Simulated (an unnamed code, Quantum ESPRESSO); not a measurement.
# honeycomb PN, layer by layer, part 4 of 7

What does each added layer of honeycomb PN bring in screening, and what does it do to the gap?

Quantum ESPRESSO 7.5; plane-wave DFT, PBE, GBRV ultrasoft pseudopotentials; geometry by the unnamed code with PAW datasets.

So far. Step 6 (Electrostatic potential, 1 layer): The slope in the vacuum is 0.100 eV/Å for an applied 0.10 V/Å, as it should be. Step 7 (Bands along a path, 1 layer: no field): Along this path the valence top lies between K and Γ and the conduction bottom at M.

## 9. Relaxation with the unnamed code, 2 layers

Level of this step: plane-wave DFT, PBE-D3(BJ), unnamed-code PAW (unnamed code).

System of this step: honeycomb PN, 2 layers, AA' stacking. The cell holds 4 atoms: 2 N and 2 P. Cell: a = 2.730 Å, b = 2.730 Å, c = 22.020 Å, α = 90.0°, β = 90.0°, γ = 120.0°. It derives from PN. Vacuum lies along c.

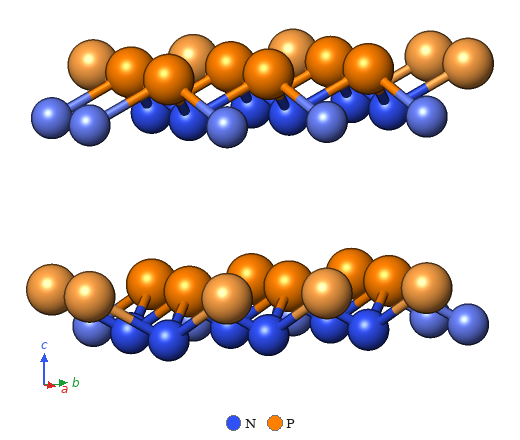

The cell of this step (nitrogen blue, phosphorus orange). 2×3×1 cells are drawn. Some periodic images of atoms are drawn too.

input.yaml reads:

```yaml
crystal:
  lattice:
    - [2.73, 0.0, 0.0]
    - [-1.365, 2.3642493523, 0.0]
    - [0.0, 0.0, 22.02]
  atoms:
    - { symbol: "N", position: [0.6666666667, 0.3333333333, 0.3860127157] }
    - { symbol: P, position: [0.3333333333, 0.6666666667, 0.4250681199] }
    - { symbol: "N", position: [0.3333333333, 0.6666666667, 0.5749318801] }
    - { symbol: P, position: [0.6666666667, 0.3333333333, 0.6139872843] }
kpoints:
  mp_grid: { grid: [12, 12, 1] }
hamiltonian:
  xc: pbe
  dispersion: d3bj
scf:
  occupations: { method: fermi_dirac, width: 0.05 }
  convergence: { dr2_threshold: 1.0e-08 }
efield:
  axis: 3
  dipole_correction: true
  ramp_position: 0.97
  ramp_width: 0.04
relax:
  f_tol: 0.01
  cell: { fix: [c, alpha, beta] }
output:
  write_potential: true
  write_density: true
  volumetric_format: npy
```

Launch:

```sh
dft run input.yaml --threads 2 --pin off --max-ram 4096MiB --backend cpu --events-out ev --progress --plain --runs-dir out
```

Numbers of over 12 decimals in the logs are rounded to 6 here.

What it wrote:

```text
[...]
Crystal: 4 atoms, lattice volume = 142.126 Å³
Basis set: ecut = 420 eV, 2803 PW (Γ), exchange–correlation on 40×40×300 points (8 copies of the dense FFT grid, shifted against one another)
Bands: 14, of which v1, the nominal top of the filled ones, is band 10 counted from 1 (9 counted from 0)
Symmetry: 6 space group operations
[...]
k-points: 19 of 144 (time reversal used)
[...]
SCF iter   1: F=—  HF=-2278.846696 eV  |F-HF|=—  |Δ(HF+E_count)|=         —  Δρ=6.60e-3  dr2=9.13e-2  ethr=1.77e-3  p=0.054 e·Å  D=6.93e-2 V/Å  ΔV_dip=-1.53 eV  dr2_dipole=7.96e-3  V_vac-E_F(+/−)=4.64/6.17 eV  ⟨swp⟩=8.6  Hψ=2244  notcnv=0
[...]
SCF iter   9: F=-2278.824291 eV  HF=-2278.824291 eV  |F-HF|=1.59e-8  |Δ(HF+E_count)|=   5.69e-9  Δρ=1.69e-6  dr2=3.04e-9  ethr=5.00e-11  p=0.048 e·Å  D=6.13e-2 V/Å  ΔV_dip=-1.35 eV  dr2_dipole=3.16e-10  V_vac-E_F(+/−)=5.32/6.67 eV  ⟨swp⟩=10.9  Hψ=2090  notcnv=0
SCF 1 converged in 9 iterations: F = -2278.824291 eV  dr2 = 3.04e-9
[...]
relax step   1: F+E_penalty+E_count = -2278.82429121 eV  Δ(F+E_penalty+E_count) = +0.000e0 eV  max|allowed force component| = 1.691e-1 eV/Å  Δτ_max = 0.0000 Å  P = -0.314 GPa  Ω = 142.126 Å³  fix = [c, alpha, beta]  reactions: c +0.868 GPa  (9 SCF iters, accepted)
Crystal: 4 atoms, lattice volume = 140.694 Å³
Basis set: ecut = 420 eV, 2779 PW (Γ), exchange–correlation on 40×40×300 points (8 copies of the dense FFT grid, shifted against one another)
[...]
SCF iter  10: F=-2278.852738 eV  HF=-2278.852738 eV  |F-HF|=4.64e-11  |Δ(HF+E_count)|=   1.87e-8  Δρ=1.16e-6  dr2=1.72e-9  ethr=5.00e-11  p=0.053 e·Å  D=6.84e-2 V/Å  ΔV_dip=-1.51 eV  dr2_dipole=3.93e-10  V_vac-E_F(+/−)=5.30/6.81 eV  ⟨swp⟩=10.8  Hψ=2053  notcnv=0
SCF 2 converged in 10 iterations: F = -2278.852738 eV  dr2 = 1.72e-9
[...]
relax step   2: F+E_penalty+E_count = -2278.85273790 eV  Δ(F+E_penalty+E_count) = -2.845e-2 eV  max|allowed force component| = 8.454e-2 eV/Å  Δτ_max = 0.1931 Å  P = -0.191 GPa  Ω = 140.694 Å³  energy of the carried Pulay correction = +1.190e-3 eV  fix = [c, alpha, beta]  reactions: c -0.170 GPa  (10 SCF iters, accepted)
Crystal: 4 atoms, lattice volume = 140.582 Å³
[...]
SCF iter   8: F=-2278.853097 eV  HF=-2278.853097 eV  |F-HF|=9.32e-11  |Δ(HF+E_count)|=  5.66e-10  Δρ=5.79e-7  dr2=2.99e-10  ethr=5.00e-11  p=0.053 e·Å  D=6.77e-2 V/Å  ΔV_dip=-1.49 eV  dr2_dipole=4.12e-12  V_vac-E_F(+/−)=5.31/6.80 eV  ⟨swp⟩=10.1  Hψ=1928  notcnv=0
SCF 3 converged in 8 iterations: F = -2278.853097 eV  dr2 = 2.99e-10
relax step   3: F+E_penalty+E_count = -2278.85309666 eV  Δ(F+E_penalty+E_count) = -3.588e-4 eV  max|allowed force component| = 5.014e-2 eV/Å  Δτ_max = 0.0054 Å  P = -0.119 GPa  Ω = 140.582 Å³  energy of the carried Pulay correction = +1.284e-3 eV  fix = [c, alpha, beta]  reactions: c -0.108 GPa  (8 SCF iters, accepted)
[...]
relax step   4: F+E_penalty+E_count = -2278.85339272 eV  Δ(F+E_penalty+E_count) = -2.961e-4 eV  max|allowed force component| = 4.359e-4 eV/Å  Δτ_max = 0.0072 Å  P = -0.005 GPa  Ω = 140.413 Å³  energy of the carried Pulay correction = +1.425e-3 eV  fix = [c, alpha, beta]  reactions: c -0.009 GPa  (8 SCF iters, accepted)
[...]
SCF iter   4: F=-2278.852176 eV  HF=-2278.852176 eV  |F-HF|=2.34e-9  |Δ(HF+E_count)|=   1.20e-8  Δρ=3.76e-6  dr2=8.04e-9  ethr=5.00e-11  p=0.052 e·Å  D=6.66e-2 V/Å  ΔV_dip=-1.47 eV  dr2_dipole=1.53e-9  V_vac-E_F(+/−)=5.32/6.79 eV  ⟨swp⟩=11.6  Hψ=2495  notcnv=0
SCF 5 converged in 4 iterations: F = -2278.852176 eV  dr2 = 8.04e-9
relax step   5: F+E_penalty+E_count = -2278.85217595 eV  Δ(F+E_penalty+E_count) = +1.217e-3 eV  max|allowed force component| = 2.090e-4 eV/Å  Δτ_max = 0.0000 Å  P = -0.020 GPa  Ω = 140.413 Å³  fix = [c, alpha, beta]  reactions: c -0.004 GPa  stress off target by 2.86e-2 GPa on what of the cell is left free  SCF on the basis re-selected at this cell (its energy is not comparable with the rows above)  (4 SCF iters)
[...]
SCF converged after 4 iterations
Free energy (F): -2278.852176 eV
[...]
Internal energy: -2278.852172 eV  (E = F + TS)
E sigma→0 (E₀):  -2278.852174 eV
Entropy (-TS):   -0.000004 eV (-0.001 meV/atom)
Fermi energy:    -1.060086 eV
Dipole field:    D = 0.066657 V/Å  (p = 0.051724 e·Å, saw-weighted, corrected)
Work function:   Φ+ = 5.3226 eV   Φ− = 6.7904 eV
[...]
--- Forces (eV/Å), atoms counted from 1 ---
  atom   1  N      0.00000000     0.00000000    -0.00021011
  atom   2  P     -0.00000000     0.00000000    -0.00012324
  atom   3  N     -0.00000000     0.00000000     0.00014741
  atom   4  P      0.00000000    -0.00000000     0.00018167
  max |Σ_I F_I| component: 4.27e-6 eV/Å
--- Stress (GPa, compression-positive) ---
       -0.028608      -0.000000       0.000000
       -0.000000      -0.028608       0.000000
        0.000000       0.000000      -0.003907
  P = ⅓ Tr σ = -0.0204 GPa (-0.204 kbar)
--- Band table (eV; the first three rows and the last of 19) ---
  k-point 0: bands = [... 6 lower, -4.0155, -4.0155, -3.3915, -2.2903, 2.4056, 3.3279, 3.9841, 4.4763]
  k-point 1: bands = [... 6 lower, -4.8109, -4.2046, -3.2213, -2.1400, 2.8243, 3.7398, 3.9638, 4.3215]
  k-point 2: bands = [... 6 lower, -5.4220, -4.6691, -2.9292, -1.8944, 2.5099, 3.2551, 3.9421, 5.0307]
  k-point 18: bands = [... 6 lower, -5.2982, -4.5335, -3.2591, -2.5281, -0.0762, 0.6625, 3.6622, 4.3436]
--- Relaxed structure (4 steps of the walk, 4 accepted, 1 SCFs on fresh bases) ---
[...]
cell:  # Å, volume = 140.4133 Å³
    - [2.713502, 0.0, 0]
    - [-1.356751, 2.349961, 0]
    - [0, 0, 22.02]
  atoms:
    - { symbol: N, position: [0.666667, 0.333333, 0.377789] }
    - { symbol: P, position: [0.333333, 0.666667, 0.417284] }
    - { symbol: N, position: [0.333333, 0.666667, 0.582742] }
    - { symbol: P, position: [0.666667, 0.333333, 0.622185] }
```

Run time: 9.6 s. Hardware: 2 threads of Arm Neoverse V2, shared host; peak memory 0.35 GiB.

Step by step:

| step | energy less that of the first step (eV) | largest force component (eV/Å) | pressure (GPa) | volume (Å³) |
| --- | --- | --- | --- | --- |
| 1 | 0.0000 | 0.1691 | -0.31 | 142.13 |
| 2 | -0.0284 | 0.0845 | -0.19 | 140.69 |
| 3 | -0.0288 | 0.0501 | -0.12 | 140.58 |
| 4 | -0.0291 | 0.0004 | -0.01 | 140.41 |
| 5* | -0.0279 | 0.0002 | -0.02 | 140.41 |

Relaxation steps marked * repeat the geometry before them on a plane-wave basis chosen anew for their cell, so energy and pressure can jump there.

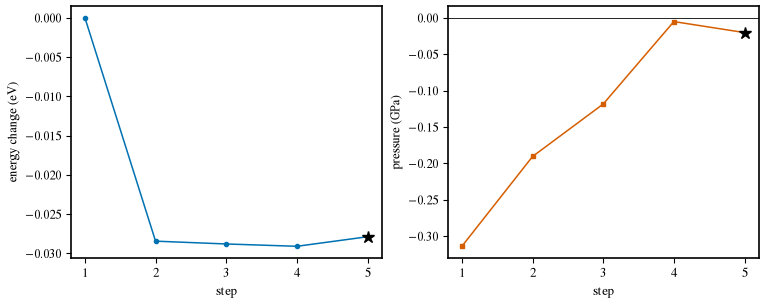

Energy and pressure along the relaxation. Stars mark steps on a basis chosen anew.

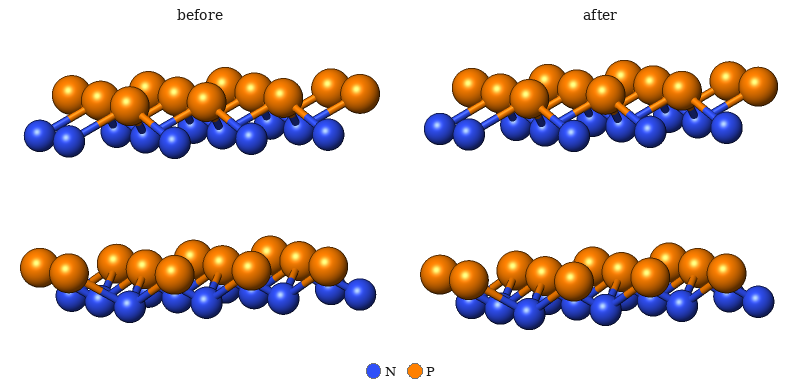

The structure before and after the relaxation, drawn at the same scale.

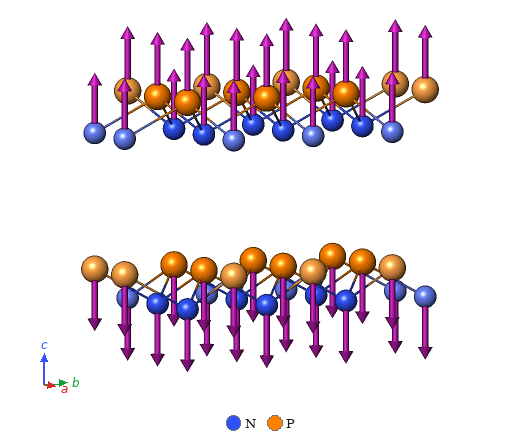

Displacements in the relaxation, exaggerated, measured against the changing cell; the longest in the cell stands for 0.18 Å. 2×3×1 cells are drawn. Some periodic images of atoms are drawn too.

```csv
cell as run,before,after,change
a (Å),2.730,2.714,-0.6 %
b (Å),2.730,2.714,-0.6 %
```

The atoms that moved most (Å, along periodic axes as changes of fractional coordinates times the final cell, across vacuum about the mean position):

| atom | dx | dy | dz | length |
| --- | --- | --- | --- | --- |
| N1 | 0.000 | 0.000 | -0.181 | 0.181 |
| P4 | 0.000 | 0.000 | 0.181 | 0.181 |
| N3 | 0.000 | 0.000 | 0.172 | 0.172 |
| P2 | 0.000 | 0.000 | -0.171 | 0.171 |

The relaxed structure:

```cif
data_structure
_symmetry_space_group_name_H-M 'P 1'
_symmetry_Int_Tables_number 1
_cell_length_a 2.7135
_cell_length_b 2.7135
_cell_length_c 22.0200
_cell_angle_alpha 90.000
_cell_angle_beta 90.000
_cell_angle_gamma 120.000
_cell_volume 140.41
loop_
_atom_site_label
_atom_site_type_symbol
_atom_site_fract_x
_atom_site_fract_y
_atom_site_fract_z
_atom_site_occupancy
N1 N 0.66667 0.33333 0.37779 1
P2 P 0.33333 0.66667 0.41728 1
N3 N 0.33333 0.66667 0.58274 1
P4 P 0.66667 0.33333 0.62218 1
```

Read from the output:

```
free energy                                                      : -2278.8522 eV
Fermi energy                                                     : -1.060 eV
gap by band count                                                : 1.043 eV
dipole along the normal                                          : 0.05172 e·Å
vacuum level at the upper face over a Fermi level inside the gap : 5.323 eV
vacuum level at the lower face over a Fermi level inside the gap : 6.790 eV
```

## 10. Ground state, 2 layers: no field

Level of this step: plane-wave DFT, PBE, GBRV ultrasoft pseudopotentials (Quantum ESPRESSO 7.5).

n2.f0.in reads:

```
&control
  prefix = 'n2.f0'
  outdir = './out'
  pseudo_dir = './pseudo'
  calculation = 'scf'
  tprnfor = .true.
  tefield = .true.
  dipfield = .true.
/
&system
  ibrav = 0
  nat = 4
  ntyp = 2
  ecutwfc = 40
  ecutrho = 200
  occupations = 'smearing'
  smearing = 'fd'
  degauss = 0.004
  edir = 3
  emaxpos = 0.97
  eopreg = 0.04
  eamp = 0.0
  nbnd = 14
/
&electrons
  conv_thr = 1e-09
  mixing_beta = 0.4
  electron_maxstep = 120
  mixing_mode = 'plain'
/
ATOMIC_SPECIES
  N   14.0070  n_pbe_v1.2.uspp.F.UPF
  P   30.9738  p_pbe_v1.5.uspp.F.UPF
CELL_PARAMETERS angstrom
  2.71350163012443 0.00000000000000 -0.00000000000000
  -1.35675081506221 2.34996134489824 -0.00000000000000
  -0.00000000000000 -0.00000000000000 22.02000000000000
ATOMIC_POSITIONS crystal
  N   0.666666666667 0.333333333333 0.377788579516
  P   0.333333333333 0.666666666667 0.417284122501
  N   0.333333333333 0.666666666667 0.582742353144
  P   0.666666666667 0.333333333333 0.622184944838
K_POINTS automatic
  12 12 1 0 0 0
```

Launch:

```sh
OMP_NUM_THREADS=1 mpirun -n 2 pw.x -nk 2 -in n2.f0.in > n2.f0.out
```

What it wrote:

```text
[banner, memory and clock lines left out]
Program PWSCF v.7.5 starts
[...]
number of electrons       =        20.00
     number of Kohn-Sham states=           14
     kinetic-energy cutoff     =      40.0000  Ry
     charge density cutoff     =     200.0000  Ry
[...]
number of k points=    74  Fermi-Dirac smearing, width (Ry)=  0.0040
[...]
Dense  grid:    45271 G-vectors     FFT dimensions: (  24,  24, 192)
[...]
negative rho (up, down):  7.161E-05 0.000E+00
[...]
Starting wfcs are   16 randomized atomic wfcs
[...]
negative rho (up, down):  9.378E-05 0.000E+00
[...]
estimated scf accuracy    <       0.91400520 Ry
[...]
negative rho (up, down):  1.057E-04 0.000E+00
[...]
estimated scf accuracy    <      18.76811764 Ry
[...]
negative rho (up, down):  1.255E-04 0.000E+00
[...]
estimated scf accuracy    <       8.66019586 Ry
[...]
negative rho (up, down):  1.322E-04 0.000E+00
[...]
estimated scf accuracy    <       0.04985130 Ry
[...]
negative rho (up, down):  1.411E-04 0.000E+00
[...]
estimated scf accuracy    <       0.02504314 Ry
[...]
negative rho (up, down):  1.586E-04 0.000E+00
[...]
estimated scf accuracy    <       0.00855512 Ry
[...]
negative rho (up, down):  1.868E-04 0.000E+00
[...]
estimated scf accuracy    <       0.00096135 Ry
[...]
negative rho (up, down):  2.083E-04 0.000E+00
[...]
estimated scf accuracy    <       0.00046107 Ry
[...]
negative rho (up, down):  2.152E-04 0.000E+00
[...]
estimated scf accuracy    <       0.00041944 Ry
[...]
negative rho (up, down):  2.279E-04 0.000E+00
[...]
estimated scf accuracy    <       0.00029933 Ry
[...]
negative rho (up, down):  2.427E-04 0.000E+00
[...]
estimated scf accuracy    <       0.00022112 Ry
[...]
negative rho (up, down):  2.920E-04 0.000E+00
[...]
estimated scf accuracy    <       0.00013911 Ry
[...]
negative rho (up, down):  2.682E-04 0.000E+00
[...]
estimated scf accuracy    <       0.00000135 Ry
[...]
negative rho (up, down):  2.621E-04 0.000E+00
[...]
estimated scf accuracy    <       0.00000006 Ry
[...]
negative rho (up, down):  2.596E-04 0.000E+00
[...]
Total length         39.9473 bohr
[...]
estimated scf accuracy    <          9.6E-09 Ry
[...]
negative rho (up, down):  2.596E-04 0.000E+00
[...]
Computed dipole along edir(3) :
        Dipole                0.1017 Ry au,          0.2586 Debye
        Dipole field          0.0013 Ry au,
        Potential amp.       -0.1078 Ry
        Total length         39.9473 bohr
[...]
the Fermi energy is    -1.0729 ev
!    total energy              =     -71.22786036 Ry
     estimated scf accuracy    <          4.7E-10 Ry
     smearing contrib. (-TS)   =      -0.00000091 Ry
     internal energy E=F+TS    =     -71.22785945 Ry
[...]
one-electron contribution =    -631.10217590 Ry
     hartree contribution      =     320.03329317 Ry
     xc contribution           =     -22.69664909 Ry
     ewald contribution        =     262.53753508 Ry
     electric field correction =       0.00013729 Ry
     convergence has been achieved in  16 iterations
     negative rho (up, down):  2.596E-04 0.000E+00
[...]
Total force =     0.004258     Total SCF correction =     0.000053
[...]
```

This step gave:

* free energy: -969.1044 eV
* Fermi energy: -1.073 eV
* dipole along the normal: 0.05384 e·Å
* valence top, on the run's zero: -1.617 eV
* conduction bottom, on the run's zero: -0.6139 eV
* gap by band count: 1.003 eV

## 11. Electrostatic potential, 2 layers

n2.f0.pot.in reads:

```
&inputpp
  prefix = 'n2.f0'
  outdir = './out'
  filplot = 'n2.f0.pot.dat'
  plot_num = 11
/
```

Launch:

```sh
OMP_NUM_THREADS=1 mpirun -n 2 pp.x -in n2.f0.pot.in > n2.f0.pot.out
```

This step gave:

```
slope of the potential above                                          : 4.80e-5 eV/Å
upper vacuum line continued to the top atoms, over the valence top    : 5.841 eV
slope of the potential below                                          : 2.17e-6 eV/Å
lower vacuum line continued to the bottom atoms, over the valence top : 7.369 eV
vacuum level at the upper face over the valence top of the mesh       : 5.841 eV
vacuum level at the lower face over the valence top of the mesh       : 7.369 eV
```

## 12. SCF with pw.x, 2 layers: field 0.1 V/Å

n2.f1.in is the input of step 10 with these lines changed:

```diff
@@ -1,3 +1,3 @@
 &control
-  prefix = 'n2.f0'
+  prefix = 'n2.f1'
   outdir = './out'
@@ -21,3 +21,3 @@
   eopreg = 0.04
-  eamp = 0.0
+  eamp = 0.00194469
   nbnd = 14
@@ -29,2 +29,3 @@
   mixing_mode = 'plain'
+  startingpot = 'file'
 /
```

Launch:

```sh
cp -r out/n2.f0.save out/n2.f1.save
OMP_NUM_THREADS=1 mpirun -n 2 pw.x -nk 2 -in n2.f1.in > n2.f1.out
```

What it wrote:

```text
[banner, memory and clock lines left out]
Program PWSCF v.7.5 starts
[...]
number of electrons       =        20.00
     number of Kohn-Sham states=           14
     kinetic-energy cutoff     =      40.0000  Ry
     charge density cutoff     =     200.0000  Ry
[...]
number of k points=    74  Fermi-Dirac smearing, width (Ry)=  0.0040
[...]
Dense  grid:    45271 G-vectors     FFT dimensions: (  24,  24, 192)
[...]
The initial density is read from file :
[...]
negative rho (up, down):  2.596E-04 0.000E+00
[...]
Starting wfcs are   16 randomized atomic wfcs
[...]
negative rho (up, down):  2.595E-04 0.000E+00
[...]
estimated scf accuracy    <       0.00150496 Ry
[...]
negative rho (up, down):  2.591E-04 0.000E+00
[...]
estimated scf accuracy    <       0.00219052 Ry
[...]
negative rho (up, down):  2.594E-04 0.000E+00
[...]
estimated scf accuracy    <       0.00001391 Ry
[...]
negative rho (up, down):  2.595E-04 0.000E+00
[...]
estimated scf accuracy    <       0.00001903 Ry
[...]
negative rho (up, down):  2.596E-04 0.000E+00
[...]
estimated scf accuracy    <       0.00000424 Ry
[...]
negative rho (up, down):  2.597E-04 0.000E+00
[...]
estimated scf accuracy    <       0.00000041 Ry
[...]
negative rho (up, down):  2.597E-04 0.000E+00
[...]
estimated scf accuracy    <          7.3E-09 Ry
[...]
negative rho (up, down):  2.597E-04 0.000E+00
[...]
estimated scf accuracy    <          1.2E-09 Ry
[...]
negative rho (up, down):  2.597E-04 0.000E+00
[...]
Computed dipole along edir(3) :
        Dipole                0.1414 Ry au,          0.3594 Debye
        Dipole field          0.0019 Ry au,
        E field amplitude [Ha a.u.]:  1.9447E-03
        Potential amp.        0.0056 Ry
        Total length         39.9473 bohr
[...]
the Fermi energy is    -1.0302 ev
!    total energy              =     -71.22833324 Ry
     estimated scf accuracy    <          3.8E-11 Ry
     smearing contrib. (-TS)   =      -0.00000029 Ry
     internal energy E=F+TS    =     -71.22833296 Ry
[...]
one-electron contribution =    -631.12788206 Ry
     hartree contribution      =     320.06011657 Ry
     xc contribution           =     -22.69781775 Ry
     ewald contribution        =     262.53753508 Ry
     electric field correction =      -0.00028480 Ry
     convergence has been achieved in   9 iterations
     negative rho (up, down):  2.597E-04 0.000E+00
[...]
Total force =     0.004223     Total SCF correction =     0.000009
[...]
```

Read from the output:

| Quantity | Value |
| --- | --- |
| free energy | -969.1108 eV |
| Fermi energy | -1.030 eV |
| dipole along the normal | 0.07483 e·Å |
| valence top, on the run's zero | -1.643 eV |
| conduction bottom, on the run's zero | -0.5030 eV |
| gap by band count | 1.140 eV |

## 13. Electrostatic potential, 2 layers

n2.f1.pot.in reads:

```
&inputpp
  prefix = 'n2.f1'
  outdir = './out'
  filplot = 'n2.f1.pot.dat'
  plot_num = 11
/
```

Launch:

```sh
OMP_NUM_THREADS=1 mpirun -n 2 pp.x -in n2.f1.pot.in > n2.f1.pot.out
```

Read from the output:

```
slope of the potential above                                          : 0.1000 eV/Å
upper vacuum line continued to the top atoms, over the valence top    : 5.846 eV
slope of the potential below                                          : 0.1000 eV/Å
lower vacuum line continued to the bottom atoms, over the valence top : 7.431 eV
```

The slope in the vacuum is 0.100 eV/Å for an applied 0.10 V/Å, as it should be.

(Continued in part 5 of 7.)

[Logs are printed without paths, hosts, clocks, repeated set-up lines and the standing remarks that a program may print on its own settings, such as how far it seeks lower states.]

[Hosts, paths, dates, database ids (printed as entryN), source tags and the programs' standing remarks are cut or masked in the printed files.]

[Maps of the electrostatic potential energy from the unnamed code leave out the sawtooth potential of an applied field or a dipole correction, so their vacuum need not be flat; planar profiles and work functions include it.]
